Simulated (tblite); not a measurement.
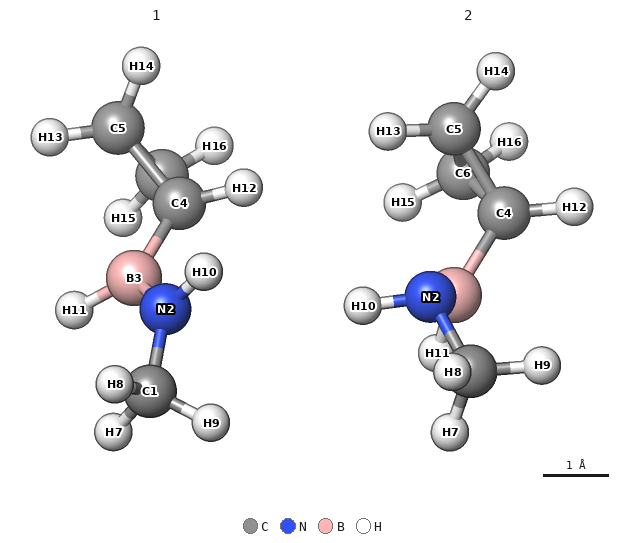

Two geometries of C4H10BN (charge +1, multiplicity 2), drawn at one scale. One is the start of a relaxation, the other its converged end. Style: ball-and-stick. Shown from a free direction.

Level of theory: GFN2-xTB geometry optimisation, gas phase (tblite). 

### Which of the two is the end point?

Structure 1 is the relaxed one. Over 151 geometry steps the energy falls by 33.9 kcal/mol. H10 moves most after the best rigid fit: 2.49 Å. By element the largest moves are H 2.49 Å, N 0.76 Å, C 0.51 Å, B 0.39 Å. Near-neighbour distances that change, for instance: N2–B3 1.514 → 1.389 Å, B3–C4 1.613 → 1.557 Å, C5–C6 1.525 → 1.477 Å, C1–N2 1.471 → 1.424 Å. Bond angles that change, for instance: C1–N2–B3 110.1° → 127.5°, B3–N2–H10 106.7° → 120.2°, B3–C4–C6 114.8° → 126.2°. Among other motions, torsion angles change about B3–C4 by about 65°. Cost: 0.67 s on 1 thread of Arm Neoverse V2, with other jobs on the host.
